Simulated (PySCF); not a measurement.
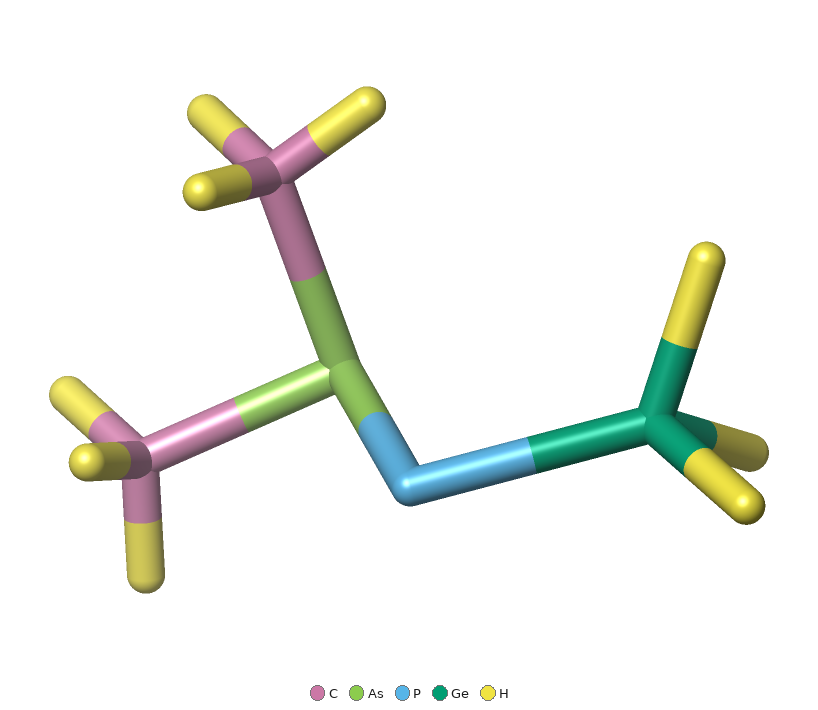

State: charge −1, singlet. Computed geometry: GFN2-xTB optimisation. No frequency run is at hand to confirm it as a minimum. Level of theory: B3LYP/def2-SVPD, gas phase (PySCF 2.14.0).

What does the calculation give?

The species is C₂H₉AsGeP⁻ (`C[As](C)[P-][GeH3]`).
- HOMO energy (Kohn–Sham orbital): −0.28 eV
- mean static polarisability: 148.5 bohr³

The geometry is semi-empirical. Around As, Ge, P such bond lengths and angles can be off by a tenth of an ångström or more and by several degrees, and values that hang on the shape move with them.

The TDDFT B3LYP/def2-SVPD run behind this (14 atoms in its input) took 92 s of wall time on one thread (processor not recorded).
